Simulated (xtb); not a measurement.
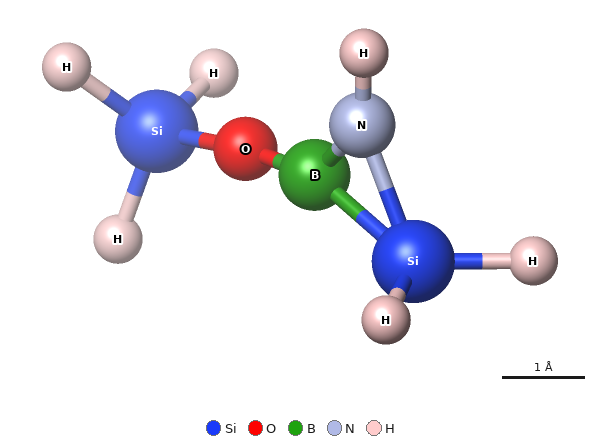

Fig. 1: The structure (ball-and-stick view, seen at a tilt). Bond lengths as drawn: B–N 1.39 Å, B–O 1.32 Å, B–Si 1.91 Å, H–N 1.01 Å, H–Si 1.46 to 1.47 Å, N–Si 1.78 Å and O–Si 1.60 Å.

Frequency calculation of BSi2NH6O (part 1 of 2)

- system: BSi2NH6O
- method: GFN2-xTB (xtb 6.7.1)

The geometry was optimised with GFN2-xTB.

### The program's output
```
* xtb version 6.7.1
   ID    Z sym.   atoms
    1   14 Si     1, 5
    2    8 O      2
    3    5 B      3
    4    7 N      4
    5    1 H      6-11

           -------------------------------------------------
          |                Calculation Setup                |
           -------------------------------------------------

          program call               : xtb start.xyz --hess --gfn2 -I xcontrol --parallel 1
          coordinate file            : start.xyz
          omp threads                :                     1

           -------------------------------------------------
          |                 G F N 2 - x T B                 |
           -------------------------------------------------

      * Hamiltonian:
        H0-scaling (s, p, d)           1.850000    2.230000    2.230000
        zeta-weighting                 0.500000
      * Dispersion:
        s8                             2.700000
        a1                             0.520000
        a2                             5.000000
        s9                             5.000000
      * Repulsion:
        kExp                           1.500000    1.000000
        rExp                           1.000000
      * Coulomb:
        alpha                          2.000000
        third order                    shell-resolved
        anisotropic                    true
        a3                             3.000000
        a5                             4.000000
        cn-shift                       1.200000
        cn-exp                         4.000000
        max-rad                        5.000000

          ...................................................
          :                      SETUP                      :
          :.................................................:
          :  # basis functions                  38          :
          :  # atomic orbitals                  36          :
          :  # shells                           18          :
          :  # electrons                        28          :
          :  max. iterations                   250          :
          :  Hamiltonian                  GFN2-xTB          :
          :  restarted?                      false          :
          :  GBSA solvation                  false          :
          :  PC potential                    false          :
          :  electronic temp.          300.0000000     K    :
          :  accuracy                    1.0000000          :
          :  -> integral cutoff          0.2500000E+02      :
          :  -> integral neglect         0.1000000E-07      :
          :  -> SCF convergence          0.1000000E-05 Eh   :
          :  -> wf. convergence          0.1000000E-03 e    :
          :  Broyden damping             0.4000000          :
          :  net charge                          0          :
          :  unpaired electrons                  0          :
          ...................................................

 iter      E             dE          RMSdq      gap      omega  full diag
   1    -14.7683171 -0.147683E+02  0.905E+00    3.49       0.0  T
   2    -14.9007177 -0.132401E+00  0.734E+00    3.47       1.0  T
   3    -14.9261113 -0.253935E-01  0.343E+00    3.47       1.0  T
   4    -14.9360750 -0.996373E-02  0.291E+00    3.77       1.0  T
   5    -14.9709100 -0.348350E-01  0.120E+00    3.79       1.0  T
   6    -14.9751728 -0.426279E-02  0.456E-01    3.76       1.0  T
   7    -14.9753792 -0.206401E-03  0.193E-01    3.74       1.0  T
   8    -14.9754817 -0.102514E-03  0.813E-02    3.75       1.0  T
   9    -14.9754882 -0.648030E-05  0.216E-02    3.75       1.4  T
  10    -14.9754893 -0.105029E-05  0.927E-03    3.75       3.3  T
  11    -14.9754896 -0.351890E-06  0.403E-03    3.75       7.5  T
  12    -14.9754896 -0.173433E-07  0.131E-03    3.75      23.0  T
  13    -14.9754896 -0.143640E-07  0.672E-04    3.75      44.9  T
  14    -14.9754896 -0.153964E-08  0.165E-04    3.75     183.0  T

   *** convergence criteria satisfied after 14 iterations ***

         #    Occupation            Energy/Eh            Energy/eV
      -------------------------------------------------------------
         1        2.0000           -0.7522366             -20.4694
       ...           ...                  ...                  ...
         8        2.0000           -0.4826400             -13.1333
         9        2.0000           -0.4254974             -11.5784
        10        2.0000           -0.4206606             -11.4468
        11        2.0000           -0.4154485             -11.3049
        12        2.0000           -0.4014312             -10.9235
        13        2.0000           -0.3826339             -10.4120
        14        2.0000           -0.3353458              -9.1252 (HOMO)
        15                         -0.1976424              -5.3781 (LUMO)
        16                         -0.1909851              -5.1970
        17                         -0.1719461              -4.6789
        18                         -0.1577788              -4.2934
        19                         -0.1545820              -4.2064
       ...                                ...                  ...
        36                          1.0816496              29.4332
      -------------------------------------------------------------
                  HL-Gap            0.1377033 Eh            3.7471 eV
             Fermi-level           -0.2664941 Eh           -7.2517 eV

 SCC (total)                   0 d,  0 h,  0 min,  0.007 sec
 SCC setup                      ...        0 min,  0.000 sec (  1.042%)
 Dispersion                     ...        0 min,  0.000 sec (  0.568%)
 classical contributions        ...        0 min,  0.000 sec (  0.216%)
 integral evaluation            ...        0 min,  0.001 sec ( 15.348%)
 iterations                     ...        0 min,  0.004 sec ( 54.083%)
 molecular gradient             ...        0 min,  0.002 sec ( 27.711%)
 printout                       ...        0 min,  0.000 sec (  0.907%)

         :::::::::::::::::::::::::::::::::::::::::::::::::::::
         ::                     SUMMARY                     ::
         :::::::::::::::::::::::::::::::::::::::::::::::::::::
         :: total energy             -14.830027117407 Eh    ::
         :: gradient norm              0.000092980553 Eh/a0 ::
         :: HOMO-LUMO gap              3.747098222529 eV    ::
         ::.................................................::
         :: SCC energy               -14.975487069758 Eh    ::
         :: -> isotropic ES            0.075155159233 Eh    ::
         :: -> anisotropic ES          0.001075478310 Eh    ::
         :: -> anisotropic XC         -0.000016083765 Eh    ::
         :: -> dispersion             -0.006432107500 Eh    ::
         :: repulsion energy           0.145459952351 Eh    ::
         :: add. restraining           0.000000000000 Eh    ::
         :: total charge               0.000000000000 e     ::
         :::::::::::::::::::::::::::::::::::::::::::::::::::::

           -------------------------------------------------
          |                Numerical Hessian                |
           -------------------------------------------------
step length          :   0.00500
SCC accuracy         :   0.30000
Hessian scale factor :   1.00000
frozen atoms in %    :   0.00000    0
RMS gradient         :   0.00009
estimated CPU  time      0.01 min

writing file <hessian>.

 projected vibrational frequencies (cm⁻¹)
eigval :       -0.00    -0.00    -0.00     0.00     0.00     0.00
eigval :      -40.60    37.23    59.39   245.10   292.86   426.61
eigval :      438.13   527.28   552.14   594.99   602.37   616.33
eigval :      689.40   768.83   787.64   821.21   853.99   877.76
eigval :      996.02  1180.14  1585.97  2190.00  2217.94  2229.54
eigval :     2242.39  2267.70  3411.27
           -------------------------------------------------
          |                Property Printout                |
           -------------------------------------------------

    * Orbital Energies and Occupations

         #    Occupation            Energy/Eh            Energy/eV
      -------------------------------------------------------------
         1        2.0000           -0.7522362             -20.4694
         2        2.0000           -0.7033123             -19.1381
         3        2.0000           -0.6468077             -17.6005
         4        2.0000           -0.5593567             -15.2209
         5        2.0000           -0.5250791             -14.2881
         6        2.0000           -0.5054015             -13.7527
         7        2.0000           -0.5038585             -13.7107
         8        2.0000           -0.4826397             -13.1333
         9        2.0000           -0.4254971             -11.5784
        10        2.0000           -0.4206603             -11.4468
        11        2.0000           -0.4154483             -11.3049
        12        2.0000           -0.4014306             -10.9235
        13        2.0000           -0.3826334             -10.4120
        14        2.0000           -0.3353459              -9.1252 (HOMO)
        15                         -0.1976424              -5.3781 (LUMO)
        16                         -0.1909853              -5.1970
        17                         -0.1719458              -4.6789
        18                         -0.1577782              -4.2934
        19                         -0.1545815              -4.2064
        20                         -0.1257793              -3.4226
        21                         -0.0918537              -2.4995
        22                         -0.0854215              -2.3244
        23                         -0.0282712              -0.7693
        24                          0.0005351               0.0146
        25                          0.0289625               0.7881
       ...                                ...                  ...
        36                          1.0816491              29.4332
      -------------------------------------------------------------
                  HL-Gap            0.1377036 Eh            3.7471 eV
             Fermi-level           -0.2664941 Eh           -7.2517 eV

     #   Z          covCN         q      C6AA      α(0)
     1  14 Si       3.538     0.496    99.431    19.225
     2   8 O        1.559    -0.381    20.552     6.117
     3   5 B        2.589     0.312    17.423     7.100
     4   7 N        2.518    -0.433    31.347     8.315
     5  14 Si       3.599     0.385   101.020    19.305
     6   1 H        0.919    -0.096     5.427     3.644
     7   1 H        0.917    -0.100     5.564     3.689
     8   1 H        0.918    -0.095     5.406     3.637
     9   1 H        0.860     0.125     1.581     1.969
    10   1 H        0.917    -0.106     5.790     3.763
    11   1 H        0.917    -0.107     5.806     3.769

 Mol. C6AA /au·bohr⁶  :       2207.793401
 Mol. C8AA /au·bohr⁸  :      81464.100588
 Mol. α(0) /au        :         80.531807

Wiberg/Mayer (AO) data.
largest (>0.10) Wiberg bond orders for each atom

 ---------------------------------------------------------------------------
     #   Z sym  total        # sym  WBO       # sym  WBO       # sym  WBO
```

Timing: the xtb run behind this (11 atoms in its input) took 0.39 s (wall time) on one thread of Intel Xeon Platinum 8488C (Sapphire Rapids). Launch command: `xtb start.xyz --hess --gfn2 -I xcontrol --parallel 1 > out.txt 2> xtb.err`. The host was shared with other jobs, which can slow a run.
